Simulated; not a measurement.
## Geometry relaxation of Pt (part 1 of 2)

The run: geometry relaxation of Pt (P6₃/mmc, 2 atoms in the cell). Method and program: DFT PBE, scalar-relativistic, plane waves, PAW, no spin polarisation.

The structure was built on a prototype by a generator; it need not be a known phase.

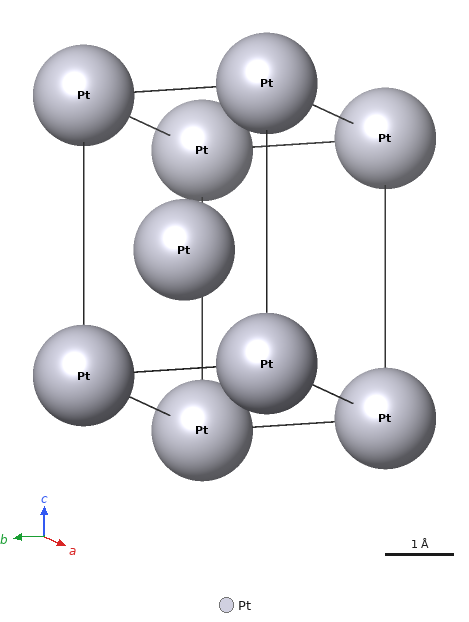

Figure 1. The structure as given in the input (spheres-only view of the cell of the calculation, seen at an oblique angle).

### Input
```yaml
crystal:
  lattice:
    - [2.773131, 0.0, 0.0]
    - [-1.386566, 2.401602, 0.0]
    - [0.0, 0.0, 4.528505]
  atoms:
    - { symbol: Pt, position: [0.0, 0.0, 0.0] }
    - { symbol: Pt, position: [0.33333333, 0.66666667, 0.5] }
basis:
  ecutwfc: 420
kpoints:
  mp_grid: { grid: [12, 12, 4] }
hamiltonian:
  xc: pbe
scf:
  occupations: { method: gaussian, width: 0.1 }
output:
  forces: true
  stress: true
  eigenvalues: true
relax:
  adjacent_minimum: "off"
  f_tol: 0.05
  max_steps: 80
  cell: { stress_tol: 0.5 }
```

Hardware: 1 thread of Intel Xeon @ 2.50GHz (Skylake/Cascade Lake), 189 GiB of memory available, shared host.

Command:
```bash
dft run input.yaml --threads 1 --pin off --max-ram 2560MiB --backend cpu --events-out ev --progress --plain --runs-dir out
```

### The program's output
```
Engine: dft, x86_64-unknown-linux-gnu
Pseudopotentials: kind: paw
Pseudopotential: Pt, paw, valence charge 18, recommended cutoff 420 eV (normal), Pt.paw
Functional definition: PBE
  parameter kappa = 0.804
  parameter beta = 0.06672455060314922
  exchange = pbe_x(kappa = kappa, mu = beta*pi^2/3)
  correlation = pbe_c(beta = beta)
Crystal: 2 atoms, lattice volume = 30.160 Å³
Basis set: ecut = 420 eV, 591 PW (Γ), exchange–correlation on 40×40×64 points (8 copies of the dense FFT grid, shifted against one another)
Bands: 22, of which v1, the nominal top of the filled ones, is band 18 counted from 1 (17 counted from 0)
Symmetry: 24 space group operations
Space group: P63/mmc (ITA 194), of the structure as read, at distance tolerance 3.1e-5 Å
k-points: 57 of 576
Non-local potential: Pt, projectors of the file, l = 0: 3, l = 1: 2, l = 2: 2, l = 3: 1
PAW form: soft (Blöchl's): semilocal exchange-correlation on the pseudo side does not see the compensation charge
PAW one-centre angular grid: Pt, 590 points (default); XC on 64 Gauss nodes
Initial density: superposition of atomic densities (neutral atoms: chi_scale 0, normalization atom), corrected by the library's trained network
Initial wavefunctions: pseudopotential atomic-orbital guess
Functional: x = pbe(κ = 0.804, μ = 0.2195149727645171), c = pbe(β = 0.06672455060314922)
SCF iter   1: F=—  HF=-25045.813586 eV  |F-HF|=—  |Δ(HF+E_count)|=         —  Δρ=4.77e-3  dr2=1.52e-3  ethr=1.77e-3  ⟨swp⟩=4.9  Hψ=4834  notcnv=0
preconditioner: auto → Kerker (q_TF=auto, 2.810 Å⁻¹)  [metal: Δε(μ)=0.009 eV  Ē_g=9.432 eV  σ=0.100 eV  W_gap=0.05  n_scr=10 (ndim 8)  ℏωp=30.2 eV  f_vac=0.000  D(μ)=5.03/eV (n_scr^D=96)]
SCF iter   2: F=—  HF=-25045.816862 eV  |F-HF|=—  |Δ(HF+E_count)|=   3.28e-3  Δρ=2.77e-3  dr2=5.59e-4  ethr=4.23e-6  ⟨swp⟩=2.1  Hψ=2306  notcnv=0
SCF iter   3: F=—  HF=-25045.817735 eV  |F-HF|=—  |Δ(HF+E_count)|=   8.72e-4  Δρ=2.46e-4  dr2=5.99e-6  ethr=1.55e-6  ⟨swp⟩=2.0  Hψ=1793  notcnv=0
SCF iter   4: F=—  HF=-25045.817734 eV  |F-HF|=—  |Δ(HF+E_count)|=   5.80e-7  Δρ=6.31e-5  dr2=8.23e-7  ethr=1.66e-8  ⟨swp⟩=2.1  Hψ=1578  notcnv=0
iter 5 did not close the SCF: its close was put off for the readings that it lacked (scf_convergence_deferred on its scf_iter line)
SCF iter   5: F=-25045.817734 eV  HF=-25045.817734 eV  |F-HF|=2.07e-8  |Δ(HF+E_count)|=   2.97e-7  Δρ=1.50e-5  dr2=6.17e-8  ethr=2.29e-9  ⟨swp⟩=2.4  Hψ=1675  notcnv=0
SCF iter   6: F=-25045.817734 eV  HF=-25045.817734 eV  |F-HF|=3.53e-10  |Δ(HF+E_count)|=   6.30e-9  Δρ=3.44e-6  dr2=2.04e-9  ethr=1.71e-10  ⟨swp⟩=2.1  Hψ=4248  notcnv=0
SCF 1 converged in 6 iterations: F = -25045.817734 eV  dr2 = 2.04e-9
  greatest PAW one-centre occupation: 1.000 electrons in one spin orbital (limit 2), on the Pt atom at site 1 (counted from 0), in its partial waves of l = 0
relax step   1: F+E_penalty+E_count = -25045.81773436 eV  Δ(F+E_penalty+E_count) = +0.000e0 eV  max|allowed force component| = 1.295e-16 eV/Å  Δτ_max = 0.0000 Å  P = +12.085 GPa  Ω = 30.160 Å³  (6 SCF iters, dr2 threshold 1.00e-7 eV, accepted)
Crystal: 2 atoms, lattice volume = 33.053 Å³
Basis set: ecut = 420 eV, 651 PW (Γ), exchange–correlation on 40×40×64 points (8 copies of the dense FFT grid, shifted against one another)
Initial density: handed on by an earlier stage of this run
Initial wavefunctions: those handed on with the density
iter 1 solved again at ethr=4.21e-5 eV; its pass at ethr=3.10e-3 eV (dr2=1.52e-2 eV) is discarded
SCF iter   1: F=—  HF=-25045.834963 eV  |F-HF|=—  |Δ(HF+E_count)|=         —  Δρ=9.46e-3  dr2=1.45e-2  ethr=4.21e-5  ⟨swp⟩=2.6  Hψ=7140  notcnv=0
preconditioner: auto → Kerker (q_TF=auto, 2.767 Å⁻¹)  [metal: Δε(μ)=0.010 eV  Ē_g=8.574 eV  σ=0.100 eV  W_gap=0.05  n_scr=10 (ndim 8)  ℏωp=28.9 eV  f_vac=0.000  D(μ)=6.27/eV (n_scr^D=110)]
SCF iter   2: F=—  HF=-25045.832605 eV  |F-HF|=—  |Δ(HF+E_count)|=   2.36e-3  Δρ=4.76e-3  dr2=3.82e-3  ethr=4.02e-5  ⟨swp⟩=1.0  Hψ=1254  notcnv=0
SCF iter   3: F=—  HF=-25045.831953 eV  |F-HF|=—  |Δ(HF+E_count)|=   6.52e-4  Δρ=8.64e-4  dr2=1.94e-4  ethr=1.06e-5  ⟨swp⟩=1.1  Hψ=1298  notcnv=0
SCF iter   4: F=—  HF=-25045.831910 eV  |F-HF|=—  |Δ(HF+E_count)|=   4.23e-5  Δρ=1.51e-4  dr2=4.75e-6  ethr=5.39e-7  ⟨swp⟩=1.3  Hψ=1372  notcnv=0
SCF iter   5: F=—  HF=-25045.831911 eV  |F-HF|=—  |Δ(HF+E_count)|=   3.56e-7  Δρ=4.30e-5  dr2=4.94e-7  ethr=1.32e-8  ⟨swp⟩=2.3  Hψ=1944  notcnv=0
SCF iter   6: F=-25045.831911 eV  HF=-25045.831911 eV  |F-HF|=6.68e-9  |Δ(HF+E_count)|=   9.22e-8  Δρ=1.17e-5  dr2=3.68e-8  ethr=5.56e-10  ⟨swp⟩=4.1  Hψ=4189  notcnv=0
SCF 2 converged in 6 iterations: F = -25045.831911 eV  dr2 = 3.68e-8
relax step   2: F+E_penalty+E_count = -25045.83191084 eV  Δ(F+E_penalty+E_count) = -1.418e-2 eV  max|allowed force component| = 9.483e-17 eV/Å  Δτ_max = 0.0000 Å  P = -10.159 GPa  Ω = 33.053 Å³  energy of the carried Pulay correction = -1.326e-3 eV  (6 SCF iters, dr2 threshold 2.00e-7 eV, accepted)
Crystal: 2 atoms, lattice volume = 31.758 Å³
Basis set: ecut = 420 eV, 627 PW (Γ), exchange–correlation on 40×40×64 points (8 copies of the dense FFT grid, shifted against one another)
iter 1 solved again at ethr=8.32e-6 eV; its pass at ethr=3.10e-3 eV (dr2=3.00e-3 eV) is discarded
SCF iter   1: F=—  HF=-25045.884304 eV  |F-HF|=—  |Δ(HF+E_count)|=         —  Δρ=3.23e-3  dr2=2.37e-3  ethr=8.32e-6  ⟨swp⟩=1.0  Hψ=6272  notcnv=0
preconditioner: auto → Kerker (q_TF=auto, 2.786 Å⁻¹)  [metal: Δε(μ)=0.010 eV  Ē_g=8.936 eV  σ=0.100 eV  W_gap=0.05  n_scr=10 (ndim 8)  ℏωp=29.5 eV  f_vac=0.000  D(μ)=6.09/eV (n_scr^D=110)]
SCF iter   2: F=—  HF=-25045.883902 eV  |F-HF|=—  |Δ(HF+E_count)|=   4.03e-4  Δρ=1.84e-3  dr2=7.44e-4  ethr=6.59e-6  ⟨swp⟩=1.0  Hψ=1254  notcnv=0
SCF iter   3: F=—  HF=-25045.883766 eV  |F-HF|=—  |Δ(HF+E_count)|=   1.36e-4  Δρ=2.51e-4  dr2=1.02e-5  ethr=2.07e-6  ⟨swp⟩=2.1  Hψ=1691  notcnv=0
SCF iter   4: F=—  HF=-25045.883756 eV  |F-HF|=—  |Δ(HF+E_count)|=   9.91e-6  Δρ=4.94e-5  dr2=5.10e-7  ethr=2.84e-8  ⟨swp⟩=2.5  Hψ=2295  notcnv=0
iter 5 did not close the SCF: its close was put off for the readings that it lacked (scf_convergence_deferred on its scf_iter line)
SCF iter   5: F=-25045.883756 eV  HF=-25045.883756 eV  |F-HF|=5.18e-9  |Δ(HF+E_count)|=   1.41e-7  Δρ=1.24e-5  dr2=3.62e-8  ethr=1.42e-9  ⟨swp⟩=2.2  Hψ=1848  notcnv=0
SCF iter   6: F=-25045.883756 eV  HF=-25045.883756 eV  |F-HF|=7.28e-11  |Δ(HF+E_count)|=   7.96e-9  Δρ=3.90e-6  dr2=3.22e-9  ethr=1.01e-10  ⟨swp⟩=2.0  Hψ=4232  notcnv=0
SCF 3 converged in 6 iterations: F = -25045.883756 eV  dr2 = 3.22e-9
relax step   3: F+E_penalty+E_count = -25045.88375610 eV  Δ(F+E_penalty+E_count) = -5.185e-2 eV  max|allowed force component| = 1.342e-16 eV/Å  Δτ_max = 0.0000 Å  P = -1.808 GPa  Ω = 31.758 Å³  energy of the carried Pulay correction = -7.467e-4 eV  (6 SCF iters, dr2 threshold 2.00e-7 eV, accepted)
Crystal: 2 atoms, lattice volume = 31.477 Å³
Basis set: ecut = 420 eV, 603 PW (Γ), exchange–correlation on 40×40×64 points (8 copies of the dense FFT grid, shifted against one another)
iter 1 solved again at ethr=3.10e-6 eV; its pass at ethr=3.10e-3 eV (dr2=1.11e-3 eV) is discarded
SCF iter   1: F=—  HF=-25045.889304 eV  |F-HF|=—  |Δ(HF+E_count)|=         —  Δρ=3.22e-3  dr2=1.05e-3  ethr=3.10e-6  ⟨swp⟩=2.0  Hψ=6243  notcnv=0
preconditioner: auto → Kerker (q_TF=auto, 2.790 Å⁻¹)  [metal: Δε(μ)=0.015 eV  Ē_g=9.015 eV  σ=0.100 eV  W_gap=0.08  n_scr=10 (ndim 8)  ℏωp=29.6 eV  f_vac=0.000  D(μ)=6.27/eV (n_scr^D=122)]
SCF iter   2: F=—  HF=-25045.889086 eV  |F-HF|=—  |Δ(HF+E_count)|=   2.18e-4  Δρ=1.41e-3  dr2=1.98e-4  ethr=2.91e-6  ⟨swp⟩=1.0  Hψ=1254  notcnv=0
SCF iter   3: F=—  HF=-25045.889020 eV  |F-HF|=—  |Δ(HF+E_count)|=   6.59e-5  Δρ=2.09e-4  dr2=5.11e-6  ethr=5.51e-7  ⟨swp⟩=2.0  Hψ=1823  notcnv=0
iter 4 did not close the SCF: its close was put off for the readings that it lacked (scf_convergence_deferred on its scf_iter line)
SCF iter   4: F=-25045.889020 eV  HF=-25045.889020 eV  |F-HF|=1.88e-8  |Δ(HF+E_count)|=   1.71e-9  Δρ=2.84e-5  dr2=1.48e-7  ethr=1.42e-8  ⟨swp⟩=2.6  Hψ=2191  notcnv=0
iter 5 did not close the SCF: its close was put off for the readings that it lacked (scf_convergence_deferred on its scf_iter line)
SCF iter   5: F=-25045.889020 eV  HF=-25045.889020 eV  |F-HF|=3.36e-9  |Δ(HF+E_count)|=   1.52e-9  Δρ=7.28e-6  dr2=1.50e-8  ethr=4.10e-10  ⟨swp⟩=1.5  Hψ=1611  notcnv=0
SCF iter   6: F=-25045.889020 eV  HF=-25045.889020 eV  |F-HF|=2.91e-11  |Δ(HF+E_count)|=   1.06e-9  Δρ=1.94e-6  dr2=7.59e-10  ethr=4.15e-11  ⟨swp⟩=1.4  Hψ=3413  notcnv=0
SCF 4 converged in 6 iterations: F = -25045.889020 eV  dr2 = 7.59e-10
relax step   4: F+E_penalty+E_count = -25045.88902042 eV  Δ(F+E_penalty+E_count) = -5.264e-3 eV  max|allowed force component| = 1.295e-16 eV/Å  Δτ_max = 0.0000 Å  P = +0.395 GPa  Ω = 31.477 Å³  energy of the carried Pulay correction = -6.169e-4 eV  (6 SCF iters, dr2 threshold 2.00e-7 eV, accepted)
Crystal: 2 atoms, lattice volume = 31.453 Å³
iter 1 solved again at ethr=3.56e-6 eV; its pass at ethr=3.10e-3 eV (dr2=1.28e-3 eV) is discarded
SCF iter   1: F=—  HF=-25045.891787 eV  |F-HF|=—  |Δ(HF+E_count)|=         —  Δρ=3.65e-3  dr2=1.32e-3  ethr=3.56e-6  ⟨swp⟩=2.0  Hψ=6221  notcnv=0
preconditioner: auto → Kerker (q_TF=auto, 2.790 Å⁻¹)  [metal: Δε(μ)=0.011 eV  Ē_g=8.984 eV  σ=0.100 eV  W_gap=0.06  n_scr=10 (ndim 8)  ℏωp=29.6 eV  f_vac=0.000  D(μ)=6.40/eV (n_scr^D=134)]
SCF iter   2: F=—  HF=-25045.891496 eV  |F-HF|=—  |Δ(HF+E_count)|=   2.90e-4  Δρ=1.54e-3  dr2=2.24e-4  ethr=3.56e-6  ⟨swp⟩=1.0  Hψ=1254  notcnv=0
SCF iter   3: F=—  HF=-25045.891442 eV  |F-HF|=—  |Δ(HF+E_count)|=   5.39e-5  Δρ=2.19e-4  dr2=3.40e-6  ethr=6.21e-7  ⟨swp⟩=1.9  Hψ=1820  notcnv=0
SCF iter   4: F=—  HF=-25045.891429 eV  |F-HF|=—  |Δ(HF+E_count)|=   1.29e-5  Δρ=2.22e-5  dr2=1.01e-7  ethr=9.44e-9  ⟨swp⟩=2.7  Hψ=2375  notcnv=0
iter 5 did not close the SCF: its close was put off for the readings that it lacked (scf_convergence_deferred on its scf_iter line)
SCF iter   5: F=-25045.891429 eV  HF=-25045.891429 eV  |F-HF|=3.30e-9  |Δ(HF+E_count)|=   1.07e-8  Δρ=5.38e-6  dr2=9.03e-9  ethr=2.80e-10  ⟨swp⟩=2.3  Hψ=1812  notcnv=0
SCF iter   6: F=-25045.891429 eV  HF=-25045.891429 eV  |F-HF|=7.28e-12  |Δ(HF+E_count)|=   2.12e-9  Δρ=1.25e-6  dr2=3.37e-10  ethr=2.51e-11  ⟨swp⟩=1.6  Hψ=3457  notcnv=0
SCF 5 converged in 6 iterations: F = -25045.891429 eV  dr2 = 3.37e-10
relax step   5: F+E_penalty+E_count = -25045.89142935 eV  Δ(F+E_penalty+E_count) = -2.409e-3 eV  max|allowed force component| = 3.701e-17 eV/Å  Δτ_max = 0.0000 Å  P = +0.734 GPa  Ω = 31.453 Å³  energy of the carried Pulay correction = -6.049e-4 eV  (6 SCF iters, dr2 threshold 2.00e-7 eV, accepted)
Crystal: 2 atoms, lattice volume = 31.568 Å³
Basis set: ecut = 420 eV, 597 PW (Γ), exchange–correlation on 40×40×64 points (8 copies of the dense FFT grid, shifted against one another)
iter 1 solved again at ethr=1.02e-6 eV; its pass at ethr=3.10e-3 eV (dr2=3.68e-4 eV) is discarded
SCF iter   1: F=—  HF=-25045.892140 eV  |F-HF|=—  |Δ(HF+E_count)|=         —  Δρ=1.95e-3  dr2=3.92e-4  ethr=1.02e-6  ⟨swp⟩=2.0  Hψ=6665  notcnv=0
preconditioner: auto → Kerker (q_TF=auto, 2.789 Å⁻¹)  [metal: Δε(μ)=0.016 eV  Ē_g=8.996 eV  σ=0.100 eV  W_gap=0.09  n_scr=10 (ndim 8)  ℏωp=29.6 eV  f_vac=0.000  D(μ)=6.39/eV (n_scr^D=134)]
SCF iter   2: F=—  HF=-25045.892056 eV  |F-HF|=—  |Δ(HF+E_count)|=   8.33e-5  Δρ=8.25e-4  dr2=6.81e-5  ethr=1.02e-6  ⟨swp⟩=1.0  Hψ=1254  notcnv=0
SCF iter   3: F=—  HF=-25045.892024 eV  |F-HF|=—  |Δ(HF+E_count)|=   3.21e-5  Δρ=1.24e-4  dr2=1.30e-6  ethr=1.89e-7  ⟨swp⟩=2.0  Hψ=1906  notcnv=0
iter 4 did not close the SCF: its close was put off for the readings that it lacked (scf_convergence_deferred on its scf_iter line)
SCF iter   4: F=-25045.892025 eV  HF=-25045.892025 eV  |F-HF|=4.64e-9  |Δ(HF+E_count)|=   3.09e-7  Δρ=1.70e-5  dr2=4.27e-8  ethr=3.61e-9  ⟨swp⟩=2.6  Hψ=2355  notcnv=0
iter 5 did not close the SCF: its close was put off for the readings that it lacked (scf_convergence_deferred on its scf_iter line)
SCF iter   5: F=-25045.892025 eV  HF=-25045.892025 eV  |F-HF|=9.60e-10  |Δ(HF+E_count)|=   1.44e-9  Δρ=3.34e-6  dr2=2.37e-9  ethr=1.19e-10  ⟨swp⟩=2.1  Hψ=2200  notcnv=0
SCF iter   6: F=-25045.892025 eV  HF=-25045.892025 eV  |F-HF|=3.64e-12  |Δ(HF+E_count)|=  4.04e-10  Δρ=4.11e-7  dr2=4.34e-11  ethr=6.59e-12  ⟨swp⟩=1.0  Hψ=3323  notcnv=0
SCF 6 converged in 6 iterations: F = -25045.892025 eV  dr2 = 4.34e-11
relax step   6: F+E_penalty+E_count = -25045.89202467 eV  Δ(F+E_penalty+E_count) = -5.953e-4 eV  max|allowed force component| = 1.110e-16 eV/Å  Δτ_max = 0.0000 Å  P = -0.049 GPa  Ω = 31.568 Å³  energy of the carried Pulay correction = -6.575e-4 eV  (6 SCF iters, dr2 threshold 2.00e-7 eV, accepted)
Initial wavefunctions: pseudopotential atomic-orbital guess (no wavefunctions were taken with the density)
iter 1 solved again at ethr=8.82e-9 eV; its pass at ethr=3.10e-3 eV (dr2=3.18e-6 eV) is discarded
```

Timing: the PBE cell relaxation behind this (2 atoms in its input) needed 47 s (wall time) on one thread of Intel Xeon at 2.5 GHz (Skylake/Cascade Lake). The machine was shared, and the program was a development build.
